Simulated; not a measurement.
# ZnSb2: a trial structure relaxed

Where does this trial cell of ZnSb2 go when cell and atoms are let free?

Program: an electronic-structure code. Level of theory: DFT PBE+D3(BJ), scalar-relativistic, plane waves, PAW. These are calculated values, not measurements.

## 1. Starting point

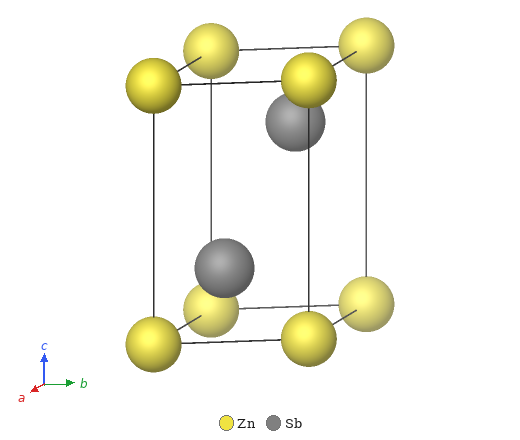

The starting structure, seen slightly off an axis (zinc yellow, antimony grey). Atoms on the faces are drawn again on the opposite ones.

As a file:

```
CELL_PARAMETERS angstrom
4.01850 0.00000 0.00000
-2.00925 3.48012 0.00000
0.00000 0.00000 6.81745
ATOMIC_POSITIONS crystal
Zn 0.00000 0.00000 0.00000
Sb 0.33333 0.66667 0.75721
Sb 0.66667 0.33333 0.24279
```

A structure generator made this guess: close-packed anion layers stacked AB|A, with sites between them filled layer by layer (P-3m1, No. 164). Lengths come from tabulated atomic sizes and are only a guess.

## 2. Probe: one point on a coarse mesh

The input, input.yaml:

```yaml
crystal:
  lattice:
    - [4.0185, 0.0, 0.0]
    - [-2.00925, 3.48012309, 0.0]
    - [0.0, 0.0, 6.8174473]
  atoms:
    - { symbol: Zn, position: [0.0, 0.0, 0.0] }
    - { symbol: Sb, position: [0.33333333, 0.66666667, 0.75720975] }
    - { symbol: Sb, position: [0.66666667, 0.33333333, 0.24279025] }
basis:
  ecutwfc: 420
kpoints:
  mp_grid: { grid: [6, 6, 4] }
hamiltonian:
  xc: pbe
  dispersion: d3bj
scf:
  occupations: { method: gaussian, width: 0.1 }
  lower_state_search: "off"
output:
  forces: true
  stress: true
  eigenvalues: true
```

Run with:

```
> dft run input.yaml --threads 1 --pin off --max-ram 2560MiB --backend cpu --events-out ev --progress --plain --runs-dir out
```

Standard output, shortened:

```text
[...]
SCF converged after 7 iterations
Free energy (F): -16287.835721 eV
[...]
E sigma→0 (E₀):  -16287.832608 eV
Entropy (-TS):   -0.006226 eV (-2.075 meV/atom)
Fermi energy:    6.879401 eV
[...]
--- Forces (eV/Å), atoms counted from 1 ---
  atom   1  Zn     0.00000000     0.00000000     0.00000000
  atom   2  Sb     0.00000000     0.00000000     0.26347207
  atom   3  Sb     0.00000000    -0.00000000    -0.26347207
[...]
--- Stress (GPa, compression-positive) ---
       -5.842910       0.000000      -0.000000
        0.000000      -5.842910       0.000000
       -0.000000       0.000000      -8.641543
  P = ⅓ Tr σ = -6.7758 GPa (-67.758 kbar)
--- Band table (eV; the first three rows and the last of 24) ---
  k-point 0: bands = ["-22.1189", "-22.1189", "-22.1189", "-22.1189", "-22.1127", "-22.1127", "-22.1124", "-22.1100", "-22.1076", "-22.1076", "-3.8158", "-2.0815", "-0.2993", "-0.2993", "-0.2478", "-0.1686", "-0.1686", "2.5663", "8.2265", "8.3020", "8.3020", "8.3653", "8.3653", "10.3995", [...]
[...]
```

It took 8.1 s on 1 thread of Intel Xeon at 2.50GHz (Skylake/Cascade Lake), shared host; peak memory 0.4 GiB.

The probe gives pressure -6.8 GPa, largest force 0.26 eV/Å, gap on this mesh none (metal). A cheap, loose relaxation comes first.

## 3. Rough relaxation on the coarse mesh

Edit input.yaml of step 2 so:

```diff
@@ -23 +23,6 @@
   eigenvalues: true
+relax:
+  adjacent_minimum: "off"
+  f_tol: 0.04
+  max_steps: 70
+  cell: { stress_tol: 0.4 }
```

Run with:

```
> dft run input.yaml --threads 1 --pin off --max-ram 2560MiB --backend cpu --events-out ev --progress --plain --runs-dir out
```

Standard output:

```text
Warning: RAYON_NUM_THREADS=1 ignored (pool sized by the plan → 1); use --threads N
Engine: dft, x86_64-unknown-linux-gnu
Pseudopotentials: kind: paw
Pseudopotential: Zn, paw, valence charge 12, recommended cutoff 420 eV (normal), Zn.paw
Pseudopotential: Sb, paw, valence charge 15, recommended cutoff 420 eV (normal), Sb.paw
Functional definition: PBE
  parameter kappa = 0.804
  parameter beta = 0.06672455060314922
  exchange = pbe_x(kappa = kappa, mu = beta*pi^2/3)
  correlation = pbe_c(beta = beta)
Crystal: 3 atoms, lattice volume = 95.341 Å³
Basis set: ecut = 420 eV, 1883 PW (Γ), exchange–correlation on 54×54×96 points (8 copies of the dense FFT grid, shifted against one another)
Bands: 26, of which v1, the nominal top of the filled ones, is band 21 counted from 1 (20 counted from 0)
Symmetry: 12 space group operations
Space group: P-3m1 (ITA 164), of the structure as read, at distance tolerance 4.6e-5 Å
k-points: 24 of 144
Non-local potential: Zn, projectors of the file, l = 0: 2, l = 1: 2, l = 2: 3, l = 3: 1
Non-local potential: Sb, projectors of the file, l = 0: 2, l = 1: 2, l = 2: 2, l = 3: 2
PAW form: soft (Blöchl's): semilocal exchange-correlation on the pseudo side does not see the compensation charge
PAW one-centre angular grid: Zn, 590 points (default); XC on 64 Gauss nodes
PAW one-centre angular grid: Sb, 590 points (default); XC on 64 Gauss nodes
Initial density: superposition of atomic densities (neutral atoms: chi_scale 0, normalization atom), corrected by the library's trained network
Initial wavefunctions: pseudopotential atomic-orbital guess
Functional: x = pbe(κ = 0.804, μ = 0.2195149727645171), c = pbe(β = 0.06672455060314922)
SCF iter   1: F=—  HF=-16287.839037 eV  |F-HF|=—  |Δ(HF+E_count)|=         —  Δρ=1.62e-3  dr2=1.02e-2  ethr=1.77e-3  ⟨swp⟩=7.0  Hψ=3007  notcnv=0
preconditioner: auto → LDOS  [insulator: Δε(μ)=0.116 eV  Ē_g=8.772 eV  σ=0.100 eV  W_gap=0.59  n_scr=22 (ndim 8)  ℏωp=17.8 eV  f_vac=0.024  D(μ)=1.23/eV (n_scr^D=2)  ε∞_Penn≈5.1  β→1.0]
SCF iter   2: F=—  HF=-16287.836617 eV  |F-HF|=—  |Δ(HF+E_count)|=   2.42e-3  Δρ=1.44e-3  dr2=3.76e-3  ethr=2.42e-5  ⟨swp⟩=2.0  Hψ=1342  notcnv=0  defer=1
SCF iter   3: F=—  HF=-16287.835827 eV  |F-HF|=—  |Δ(HF+E_count)|=   7.90e-4  Δρ=5.77e-4  dr2=3.46e-4  ethr=8.94e-6  ⟨swp⟩=2.0  Hψ=1105  notcnv=0  defer=1
SCF iter   4: F=—  HF=-16287.835731 eV  |F-HF|=—  |Δ(HF+E_count)|=   9.62e-5  Δρ=2.09e-4  dr2=3.79e-5  ethr=8.23e-7  ⟨swp⟩=3.0  Hψ=1171  notcnv=0  defer=2
SCF iter   5: F=—  HF=-16287.835720 eV  |F-HF|=—  |Δ(HF+E_count)|=   1.17e-5  Δρ=3.72e-5  dr2=1.02e-6  ethr=9.02e-8  ⟨swp⟩=2.0  Hψ=828  notcnv=0  defer=2
SCF iter   6: F=—  HF=-16287.835721 eV  |F-HF|=—  |Δ(HF+E_count)|=   1.04e-6  Δρ=1.34e-5  dr2=1.27e-7  ethr=2.42e-9  ⟨swp⟩=2.2  Hψ=1079  notcnv=0  defer=2
SCF iter   7: F=-16287.835721 eV  HF=-16287.835721 eV  |F-HF|=5.26e-9  |Δ(HF+E_count)|=   2.27e-7  Δρ=3.29e-6  dr2=6.53e-9  ethr=2.38e-10  ⟨swp⟩=7.2  Hψ=2741  notcnv=0
SCF 1 converged in 7 iterations: F = -16287.835721 eV  dr2 = 6.53e-9
relax step   1: F+E_penalty+E_count = -16287.83572078 eV  Δ(F+E_penalty+E_count) = +0.000e0 eV  max|allowed force component| = 2.635e-1 eV/Å  Δτ_max = 0.0000 Å  P = -6.776 GPa  Ω = 95.341 Å³  (7 SCF iters, dr2 threshold 1.00e-7 eV, accepted)
Crystal: 3 atoms, lattice volume = 85.586 Å³
Basis set: ecut = 420 eV, 1689 PW (Γ), exchange–correlation on 54×54×96 points (8 copies of the dense FFT grid, shifted against one another)
Initial density: handed on by an earlier stage of this run
Initial wavefunctions: those handed on with the density
iter 1 solved again at ethr=2.55e-5 eV; its pass at ethr=3.10e-3 eV (dr2=1.07e-2 eV) is discarded
SCF iter   1: F=—  HF=-16288.214277 eV  |F-HF|=—  |Δ(HF+E_count)|=         —  Δρ=3.42e-3  dr2=1.16e-2  ethr=2.55e-5  ⟨swp⟩=1.7  Hψ=3694  notcnv=0
preconditioner: auto → LDOS  [insulator: Δε(μ)=0.167 eV  Ē_g=9.146 eV  σ=0.100 eV  W_gap=0.58  n_scr=22 (ndim 8)  ℏωp=18.8 eV  f_vac=0.010  D(μ)=1.13/eV (n_scr^D=2)  ε∞_Penn≈5.2  β→1.0]
SCF iter   2: F=—  HF=-16288.216483 eV  |F-HF|=—  |Δ(HF+E_count)|=   2.21e-3  Δρ=3.99e-3  dr2=1.22e-2  ethr=2.55e-5  ⟨swp⟩=2.0  Hψ=1220  notcnv=0
SCF iter   3: F=—  HF=-16288.211859 eV  |F-HF|=—  |Δ(HF+E_count)|=   4.62e-3  Δρ=6.01e-4  dr2=3.12e-4  ethr=2.55e-5  ⟨swp⟩=3.0  Hψ=1135  notcnv=0
SCF iter   4: F=—  HF=-16288.211824 eV  |F-HF|=—  |Δ(HF+E_count)|=   3.44e-5  Δρ=1.95e-4  dr2=4.16e-5  ethr=7.43e-7  ⟨swp⟩=3.0  Hψ=1400  notcnv=0
SCF iter   5: F=—  HF=-16288.211816 eV  |F-HF|=—  |Δ(HF+E_count)|=   8.56e-6  Δρ=5.02e-5  dr2=2.86e-6  ethr=9.90e-8  ⟨swp⟩=2.5  Hψ=1041  notcnv=0
SCF iter   6: F=—  HF=-16288.211817 eV  |F-HF|=—  |Δ(HF+E_count)|=   1.78e-6  Δρ=2.33e-5  dr2=4.28e-7  ethr=6.81e-9  ⟨swp⟩=2.0  Hψ=724  notcnv=0
SCF iter   7: F=-16288.211817 eV  HF=-16288.211817 eV  |F-HF|=3.00e-10  |Δ(HF+E_count)|=   4.69e-8  Δρ=2.46e-6  dr2=5.05e-9  ethr=7.14e-10  ⟨swp⟩=7.2  Hψ=2898  notcnv=0
SCF 2 converged in 7 iterations: F = -16288.211817 eV  dr2 = 5.05e-9
relax step   2: F+E_penalty+E_count = -16288.21181742 eV  Δ(F+E_penalty+E_count) = -3.761e-1 eV  max|allowed force component| = 2.528e-1 eV/Å  Δτ_max = 0.0299 Å  P = -4.406 GPa  Ω = 85.586 Å³  energy of the carried Pulay correction = +2.229e-3 eV  (7 SCF iters, dr2 threshold 3.00e-7 eV, accepted)
Crystal: 3 atoms, lattice volume = 78.074 Å³
Basis set: ecut = 420 eV, 1545 PW (Γ), exchange–correlation on 54×54×96 points (8 copies of the dense FFT grid, shifted against one another)
iter 1 solved again at ethr=3.02e-5 eV; its pass at ethr=3.10e-3 eV (dr2=1.27e-2 eV) is discarded
SCF iter   1: F=—  HF=-16288.507734 eV  |F-HF|=—  |Δ(HF+E_count)|=         —  Δρ=3.25e-3  dr2=1.30e-2  ethr=3.02e-5  ⟨swp⟩=2.0  Hψ=4386  notcnv=0
preconditioner: auto → Kerker (q_TF=auto, 2.460 Å⁻¹)  [metal: Δε(μ)=0.035 eV  Ē_g=9.449 eV  σ=0.100 eV  W_gap=0.19  n_scr=22 (ndim 8)  ℏωp=19.7 eV  f_vac=0.001  D(μ)=1.89/eV (n_scr^D=10)]
SCF iter   2: F=—  HF=-16288.505715 eV  |F-HF|=—  |Δ(HF+E_count)|=   2.02e-3  Δρ=1.87e-3  dr2=5.30e-3  ethr=3.02e-5  ⟨swp⟩=1.1  Hψ=678  notcnv=0
SCF iter   3: F=—  HF=-16288.505219 eV  |F-HF|=—  |Δ(HF+E_count)|=   4.96e-4  Δρ=7.32e-4  dr2=2.87e-4  ethr=1.26e-5  ⟨swp⟩=2.0  Hψ=1108  notcnv=0
SCF iter   4: F=—  HF=-16288.505093 eV  |F-HF|=—  |Δ(HF+E_count)|=   1.26e-4  Δρ=4.96e-4  dr2=1.43e-4  ethr=6.83e-7  ⟨swp⟩=3.1  Hψ=1012  notcnv=0
SCF iter   5: F=—  HF=-16288.505065 eV  |F-HF|=—  |Δ(HF+E_count)|=   2.77e-5  Δρ=1.46e-4  dr2=4.77e-5  ethr=3.40e-7  ⟨swp⟩=2.9  Hψ=1229  notcnv=0
SCF iter   6: F=—  HF=-16288.505064 eV  |F-HF|=—  |Δ(HF+E_count)|=   7.29e-7  Δρ=5.35e-5  dr2=9.40e-6  ethr=1.14e-7  ⟨swp⟩=2.0  Hψ=676  notcnv=0
SCF iter   7: F=—  HF=-16288.505065 eV  |F-HF|=—  |Δ(HF+E_count)|=   3.51e-7  Δρ=1.37e-5  dr2=3.72e-7  ethr=2.24e-8  ⟨swp⟩=2.0  Hψ=722  notcnv=0
SCF iter   8: F=-16288.505065 eV  HF=-16288.505065 eV  |F-HF|=9.47e-8  |Δ(HF+E_count)|=   2.44e-8  Δρ=1.12e-5  dr2=8.62e-8  ethr=7.14e-10  ⟨swp⟩=8.0  Hψ=3450  notcnv=0
SCF 3 converged in 8 iterations: F = -16288.505065 eV  dr2 = 8.62e-8
relax step   3: F+E_penalty+E_count = -16288.50506467 eV  Δ(F+E_penalty+E_count) = -2.932e-1 eV  max|allowed force component| = 5.397e-1 eV/Å  Δτ_max = 0.0978 Å  P = -2.615 GPa  Ω = 78.074 Å³  energy of the carried Pulay correction = +4.116e-3 eV  (8 SCF iters, dr2 threshold 3.00e-7 eV, accepted)
[... from here on, the SCF cycles and remarks between the steps are left out ...]
relax step   4: F+E_penalty+E_count = -16288.78404957 eV  Δ(F+E_penalty+E_count) = -2.790e-1 eV  max|allowed force component| = 5.256e-1 eV/Å  Δτ_max = 0.1362 Å  P = -0.861 GPa  Ω = 72.513 Å³  energy of the carried Pulay correction = +5.623e-3 eV  (7 SCF iters, dr2 threshold 3.00e-7 eV, accepted)
relax step   5: F+E_penalty+E_count = -16288.98316002 eV  Δ(F+E_penalty+E_count) = -1.991e-1 eV  max|allowed force component| = 1.928e-1 eV/Å  Δτ_max = 0.1236 Å  P = +1.712 GPa  Ω = 69.189 Å³  energy of the carried Pulay correction = +6.573e-3 eV  (7 SCF iters, dr2 threshold 3.00e-7 eV, accepted)
relax step   6: F+E_penalty+E_count = -16289.02553789 eV  Δ(F+E_penalty+E_count) = -4.238e-2 eV  max|allowed force component| = 1.300e-2 eV/Å  Δτ_max = 0.0622 Å  P = +1.412 GPa  Ω = 69.915 Å³  energy of the carried Pulay correction = +6.362e-3 eV  (8 SCF iters, dr2 threshold 3.00e-7 eV, accepted)
relax step   7: F+E_penalty+E_count = -16289.07099978 eV  Δ(F+E_penalty+E_count) = -4.546e-2 eV  max|allowed force component| = 3.575e-1 eV/Å  Δτ_max = 0.0787 Å  P = +0.900 GPa  Ω = 71.932 Å³  energy of the carried Pulay correction = +5.787e-3 eV  (7 SCF iters, dr2 threshold 3.00e-7 eV, accepted)
relax step   8: F+E_penalty+E_count = -16289.08780016 eV  Δ(F+E_penalty+E_count) = -1.680e-2 eV  max|allowed force component| = 1.410e-1 eV/Å  Δτ_max = 0.0437 Å  P = -0.844 GPa  Ω = 73.379 Å³  energy of the carried Pulay correction = +5.382e-3 eV  (6 SCF iters, dr2 threshold 3.00e-7 eV, accepted)
relax step   9: F+E_penalty+E_count = -16289.11045064 eV  Δ(F+E_penalty+E_count) = -2.265e-2 eV  max|allowed force component| = 9.902e-2 eV/Å  Δτ_max = 0.0514 Å  P = -0.184 GPa  Ω = 71.981 Å³  energy of the carried Pulay correction = +5.773e-3 eV  (6 SCF iters, dr2 threshold 3.00e-7 eV, accepted)
relax step  10: F+E_penalty+E_count = -16289.10593467 eV  Δ(F+E_penalty+E_count) = +4.516e-3 eV  max|allowed force component| = 1.409e-1 eV/Å  Δτ_max = 0.0579 Å  P = +0.164 GPa  Ω = 71.287 Å³  energy of the carried Pulay correction = +5.969e-3 eV  (7 SCF iters, dr2 threshold 3.00e-7 eV, rejected (line search))
relax step  11: F+E_penalty+E_count = -16289.11270401 eV  Δ(F+E_penalty+E_count) = -2.253e-3 eV  max|allowed force component| = 1.654e-2 eV/Å  Δτ_max = 0.0282 Å  P = +0.007 GPa  Ω = 71.518 Å³  energy of the carried Pulay correction = +5.904e-3 eV  (8 SCF iters, accepted)
Basis set: ecut = 420 eV, 1385 PW (Γ), exchange–correlation on 60×60×72 points (8 copies of the dense FFT grid, shifted against one another)
Initial wavefunctions: pseudopotential atomic-orbital guess (no wavefunctions were taken with the density)
iter 1 solved again at ethr=4.40e-7 eV; its pass at ethr=3.10e-3 eV (dr2=1.85e-4 eV) is discarded
SCF iter   1: F=—  HF=-16289.110133 eV  |F-HF|=—  |Δ(HF+E_count)|=         —  Δρ=2.66e-4  dr2=5.78e-6  ethr=4.40e-7  ⟨swp⟩=2.9  Hψ=4475  notcnv=0
preconditioner: auto → Resta (q_TF=auto, 2.497 Å⁻¹)  ε∞=5.4  [insulator: Δε(μ)=0.117 eV  Ē_g=9.773 eV  σ=0.100 eV  W_gap=0.58  n_scr=20 (ndim 8)  ℏωp=20.6 eV  f_vac=0.000  D(μ)=1.25/eV (n_scr^D=8)  ε∞_Penn≈5.4]
SCF iter   2: F=—  HF=-16289.110293 eV  |F-HF|=—  |Δ(HF+E_count)|=   1.61e-4  Δρ=2.30e-4  dr2=1.46e-5  ethr=1.38e-8  ⟨swp⟩=2.0  Hψ=875  notcnv=0
SCF iter   3: F=—  HF=-16289.110335 eV  |F-HF|=—  |Δ(HF+E_count)|=   4.12e-5  Δρ=5.55e-5  dr2=1.92e-7  ethr=1.38e-8  ⟨swp⟩=2.0  Hψ=864  notcnv=0
SCF iter   4: F=—  HF=-16289.110341 eV  |F-HF|=—  |Δ(HF+E_count)|=   6.63e-6  Δρ=6.96e-6  dr2=5.60e-9  ethr=4.58e-10  ⟨swp⟩=2.0  Hψ=904  notcnv=0
SCF iter   5: F=-16289.110341 eV  HF=-16289.110341 eV  |F-HF|=8.39e-9  |Δ(HF+E_count)|=   9.02e-8  Δρ=2.37e-6  dr2=1.00e-9  ethr=4.57e-12  ⟨swp⟩=5.6  Hψ=2498  notcnv=0
SCF 12 converged in 5 iterations: F = -16289.110341 eV  dr2 = 1.00e-9
relax step  12: F+E_penalty+E_count = -16289.11034130 eV  Δ(F+E_penalty+E_count) = +2.363e-3 eV  max|allowed force component| = 1.696e-2 eV/Å  Δτ_max = 0.0000 Å  P = -0.009 GPa  Ω = 71.518 Å³  stress off target by 2.27e-1 GPa  SCF on the basis re-selected at this cell (its energy is not comparable with the rows above)  (5 SCF iters)
basis re-selected at this cell: Δ(F+E_penalty+E_count) = +2.363e-3 eV, ΔP = -0.015 GPa vs the last step (what re-selecting the basis moved, of the pressure what is left beyond the Pulay correction that the steps carried, after the strain that the cell walked since its last selection, with what the two solves' SCF thresholds leave and, on support functions, any second-order correction that the steps lacked; it is no measure of the basis error at this ecutwfc). The dense FFT grid was sized anew with the basis: this SCF ran on 30×30×36 points, the steps before it on 27×27×48, so part of this shift can come from that change (see relax.cell in the input reference). This SCF's stress stands 2.27e-1 GPa from its target on what of the cell is left free (relax.cell.stress_tol is 4.00e-1 GPa) and its largest allowed force component is 1.70e-2 eV/Å (relax.f_tol is 4.00e-2 eV/Å): within both
SCF converged after 5 iterations
Free energy (F): -16289.110341 eV
Harris-Foulkes:  -16289.110341 eV  (|F-HF|=8.39e-9)
Internal energy: -16289.104117 eV  (E = F + TS)
E sigma→0 (E₀):  -16289.107229 eV
Entropy (-TS):   -0.006225 eV (-2.075 meV/atom)
Fermi energy:    10.699482 eV
--- Per-component energies (eV) ---
  E_band       = -261.982661
  E_kinetic    = 545.950328
  E_local      = -4647.271276  (includes V_loc(G=0)·N_el)
  E_nonlocal   = 1335.496624
  E_hartree    = 2065.437231
  E_xc         = -415.063283
  E_vxc        = -245.776816  (∫ρ·V_xc dr)
  E_paw        = -10975.894418  (= ΣΔE_a)
  E_vpaw       = -1381.253573  (= ΣTr[D̂ρ^β])
  E_aug_tail   = -0.000365  (compensation charges beyond the density's cutoff)
  E_ewald      = -4196.346523
  E_disp       = -1.412435  (pairwise vdW)
  E_smearing   = -0.006225  (= −TS)
  E_closure    = 0.000000  (closes the sum)
  Σ components = -16289.110341   (vs F -16289.110341, Δ=0.00e0)
--- Forces (eV/Å), atoms counted from 1 ---
  atom   1  Zn     0.00000000     0.00000000     0.00000000
  atom   2  Sb    -0.00000000     0.00000000    -0.01695661
  atom   3  Sb     0.00000000    -0.00000000     0.01695661
  max |Σ_I F_I| component: 2.31e-17 eV/Å
--- Stress (GPa, compression-positive) ---
        0.100571      -0.000000      -0.000000
       -0.000000       0.100571       0.000000
       -0.000000       0.000000      -0.227327
  P = ⅓ Tr σ = -0.0087 GPa (-0.087 kbar)
--- Band table (eV; the first three rows and the last of 24) ---
  k-point 0: bands = ["-18.3350", "-18.3350", "-18.2987", "-18.2635", "-18.2635", "-18.2409", "-18.2190", "-18.2190", "-18.1920", "-18.1920", "-1.5510", "3.2992", "3.2992", "3.3235", "3.4698", "3.4698", "3.5843", "6.0710", "10.3229", "10.3229", "11.5258", "11.5258", "12.7959", "13.8963", "15.9592", "17.1439"]
  k-point 1: bands = ["-18.3344", "-18.3344", "-18.2979", "-18.2682", "-18.2682", "-18.2407", "-18.2156", "-18.2156", "-18.1915", "-18.1915", "-1.1971", "1.9229", "3.3043", "3.3043", "3.4679", "3.4679", "3.4832", "8.0017", "10.3750", "10.3750", "11.8447", "11.8447", "12.6019", "13.9546", "15.5451", "15.7323"]
  k-point 2: bands = ["-18.3335", "-18.3335", "-18.2972", "-18.2729", "-18.2729", "-18.2406", "-18.2119", "-18.2119", "-18.1915", "-18.1915", "-0.5006", "0.5814", "3.3091", "3.3091", "3.4664", "3.4664", "3.4852", "10.4383", "10.4383", "10.6223", "10.7664", "12.2885", "12.2885", "14.6924", "14.6924", "14.8414"]
  k-point 23: bands = ["-18.3275", "-18.2783", "-18.2783", "-18.2609", "-18.2609", "-18.2502", "-18.2288", "-18.2287", "-18.2287", "-18.1995", "1.5148", "1.5148", "3.4102", "3.4102", "3.4969", "3.7520", "3.7520", "6.0399", "6.2357", "6.2357", "6.6471", "14.7496", "14.7496", "17.0641", "17.2469", "18.0513"]
--- Relaxed structure (11 steps of the walk, 10 accepted, 1 SCFs on fresh bases) ---
  F+E_penalty+E_count = -16289.11034130 eV   max|allowed force component| = 1.696e-2 eV/Å   (the final SCF, on the basis selected at the relaxed cell)
  cell:  # Å, volume = 71.5180 Å³
    - [4.118733275226725, -6.635305879804511e-33, -7.762766752732988e-17]
    - [-2.0593666376133624, 3.566927647758627, 3.881383376366494e-17]
    - [-1.3169653652295917e-16, -3.5447256027185346e-33, 4.868074587346376]
  atoms:
    - { symbol: Zn, position: [3.5415933365261467e-35, -1.8427736787456797e-34, 1.6963568127880813e-19] }
    - { symbol: Sb, position: [0.33333333333333326, 0.6666666666666666, 0.6977947682658288] }
    - { symbol: Sb, position: [0.6666666666666666, 0.3333333333333333, 0.30220523173417124] }
```

Run time: 98 s. Hardware: 1 thread of Intel Xeon at 2.50GHz (Skylake/Cascade Lake), shared host; peak memory 0.42 GiB.

Step by step:

```csv
step,E - E(step 1) (eV/cell),largest force component (eV/Å),pressure (GPa),volume (Å³)
1,0.0000,0.2635,-6.78,95.34
2,-0.3761,0.2528,-4.41,85.59
3,-0.6693,0.5397,-2.61,78.07
4,-0.9483,0.5256,-0.86,72.51
5,-1.1474,0.1928,1.71,69.19
6,-1.1898,0.0130,1.41,69.91
7,-1.2353,0.3575,0.90,71.93
8,-1.2521,0.1410,-0.84,73.38
9,-1.2747,0.0990,-0.18,71.98
10,-1.2702,0.1409,0.16,71.29
11,-1.2770,0.0165,0.01,71.52
12,-1.2746,0.0170,-0.01,71.52
```

Step 1 is the start. Step 12 repeats the geometry before it on a plane-wave basis chosen anew for that cell, so its energy need not be comparable with the rows above. Step 10 was tried and not accepted.

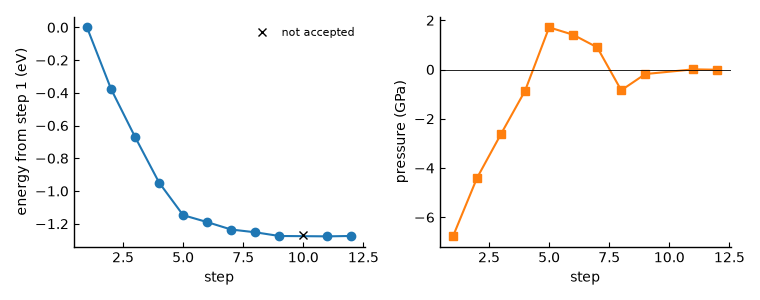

Energy and pressure along the relaxation.

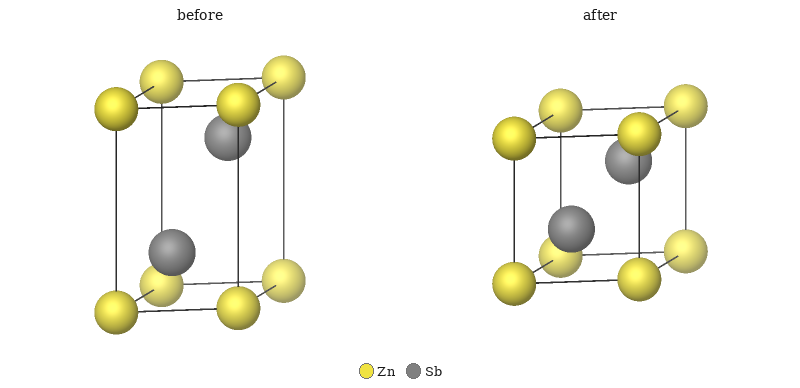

Before and after, at one scale.

|  | before | after | change |
| --- | --- | --- | --- |
| a (Å) | 4.019 | 4.119 | +2.5 % |
| b (Å) | 4.019 | 4.119 | +2.5 % |
| c (Å) | 6.817 | 4.868 | -28.6 % |
| volume (Å³/atom) | 31.78 | 23.84 | -25.0 % |
| shortest distance (Å) | 2.850 | 2.796 | -1.9 % |
| space group (0.01 Å) | P-3m1 | P-3m1 | same |

Forces and stress were held to the start's 12 operations: a distortion of lower symmetry was not tested.

(Part 1 of 2 ends here.)
